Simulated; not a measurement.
## Single-point calculation, with input and output: C₅H₁₀S

- system: C₅H₁₀S (thiane), SMILES C1CCSCC1
- method: CCSD(T)/6-31G*, RHF

The geometry comes from this level: PBE0-D4/def2-TZVP.

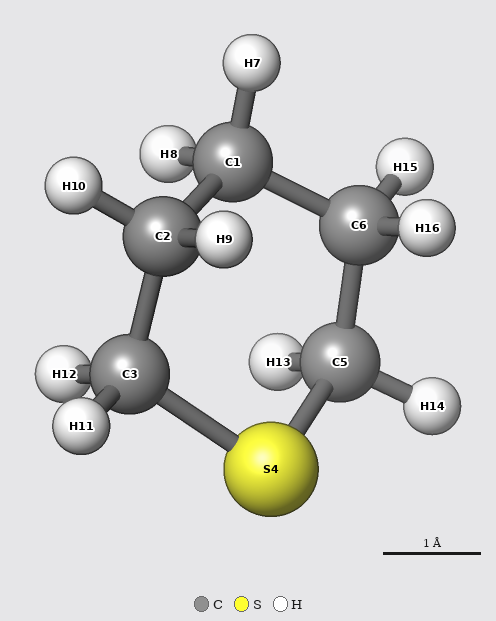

The structure as given in the input (ball-and-stick view, seen at a tilt; atoms are numbered from 1 in the order of the input). Bond lengths as drawn: C–C 1.52 Å, C–H 1.09 to 1.10 Å and C–S 1.80 Å.

### Summary

```tsv
quantity	value
outcome	converged
total energy	−593.543278 hartree
SCF energy	−592.678260 hartree
MP2 energy	−593.447935 hartree
CCSD energy	−593.516584 hartree
correlation energy	−0.865018 hartree
(T) correction	−0.026694 hartree
basis functions	108
T1 diagnostic	0.009
SCF solution under orbital rotations	stable
hardware	1 thread of Arm Neoverse V1, 24 GiB of memory available, shared host
wall time	78 s
peak memory	0.99 GiB
```

### The input
```yaml
crystal:
  periodic: [false, false, false]
  atoms:
    - {symbol: C, position_ang: [-0.398760, -0.017830, 1.126410]}
    - {symbol: C, position_ang: [1.071790, -0.296150, 0.844950]}
    - {symbol: C, position_ang: [1.296880, -0.907950, -0.526420]}
    - {symbol: S, position_ang: [0.739300, 0.163020, -1.867850]}
    - {symbol: C, position_ang: [-0.957030, 0.410440, -1.303460]}
    - {symbol: C, position_ang: [-1.031310, 0.934030, 0.119910]}
    - {symbol: H, position_ang: [-0.506890, 0.391650, 2.134830]}
    - {symbol: H, position_ang: [-0.950800, -0.966620, 1.117870]}
    - {symbol: H, position_ang: [1.643940, 0.634730, 0.917590]}
    - {symbol: H, position_ang: [1.467470, -0.976990, 1.606950]}
    - {symbol: H, position_ang: [2.358650, -1.083230, -0.711850]}
    - {symbol: H, position_ang: [0.786590, -1.874030, -0.605850]}
    - {symbol: H, position_ang: [-1.504860, -0.533680, -1.395820]}
    - {symbol: H, position_ang: [-1.401590, 1.116260, -2.008200]}
    - {symbol: H, position_ang: [-2.082070, 1.099260, 0.383240]}
    - {symbol: H, position_ang: [-0.531290, 1.907100, 0.167690]}
basis:
  gaussian:
    orbitals: 6-31G_st_-spherical.json
correlation:
  method: ccsd_t
  frozen_orbitals: {C: 1, H: 0, S: 5}
accuracy: high
scf:
  omitted_lower_state_checks: [cluster_reference, increment]
```

Launched with:
```bash
dft run molecule.yaml --threads 1 --pin off --max-ram 3480MiB --events-out events.jsonl --progress --plain --runs-dir runs
```

### What the program printed
```
Functional definition: HF
  name "HF"
  exchange = exact_x
  correlation = 0
these checks for a lower state are left out or cut short: cluster_reference, increment
2807 factors; integrals over basis functions are off by at most 4.1e-9 eV
mean field evaluation 1: about -16124.9942 eV, gradient 2.8e1 eV
mean field evaluation 2: about -16124.9951 eV, gradient 2.8e1 eV
mean field evaluation 4: about -16127.5557 eV, gradient 3.9e0 eV
mean field evaluation 8: about -16127.5971 eV, gradient 8.4e-5 eV
mean field -16127.59706445 eV, -592.6782604408 hartree, gradient 1.0e-8 eV, S^2 0.000000; 0 other end points of the search recorded, 0 dependent functions left out
10 core orbitals not correlated: weight in the atoms' cores, before any rotation towards them, 1.000 or more for the frozen orbitals, at most 0.000 for the correlated occupied ones
reference -16127.59706445 eV, -592.6782604408 hartree; 18, 18 occupied and 80, 80 virtual orbitals, 2807 factors
second order -20.94392514 eV of doubles, -0.00000000 eV of singles
cycle   1  -22.08780487 eV  change    -1.1e0 eV  update   9.8e-2
cycle   2  -22.71502853 eV  change   -6.3e-1 eV  update   2.8e-2
cycle   3  -22.80788821 eV  change   -9.3e-2 eV  update   9.8e-3
cycle   4  -22.81077986 eV  change   -2.9e-3 eV  update   2.4e-3
cycle   5  -22.81199137 eV  change   -1.2e-3 eV  update   7.0e-4
cycle   6  -22.81199405 eV  change   -2.7e-6 eV  update   2.0e-4
cycle   7  -22.81194950 eV  change    4.5e-5 eV  update   6.2e-5
cycle   8  -22.81194893 eV  change    5.7e-7 eV  update   2.2e-5
cycle   9  -22.81194182 eV  change    7.1e-6 eV  update   6.6e-6
cycle  10  -22.81193740 eV  change    4.4e-6 eV  update   1.9e-6
cycle  11  -22.81193810 eV  change   -7.0e-7 eV  update   5.9e-7
cycle  12  -22.81193830 eV  change   -2.1e-7 eV  update   1.7e-7
cycle  13  -22.81193847 eV  change   -1.7e-7 eV  update   6.9e-8
cycle  14  -22.81193852 eV  change   -4.7e-8 eV  update   3.6e-8
cycle  15  -22.81193853 eV  change   -1.2e-8 eV  update   2.6e-8
cycle  16  -22.81193876 eV  change   -2.3e-7 eV  update   1.2e-7
cycle  17  -22.81193877 eV  change   -1.8e-8 eV  update   2.5e-8
cycle  18  -22.81193878 eV  change   -8.7e-9 eV  update   5.6e-9
cycle  19  -22.81193878 eV  change   7.9e-10 eV  update   1.8e-9
perturbative correction -0.72639049 eV, -0.0266943583 hartree
Total energy: -16151.13539373 eV, -593.5432780869 hartree
Checks for a lower state left out: cluster_reference, increment
```
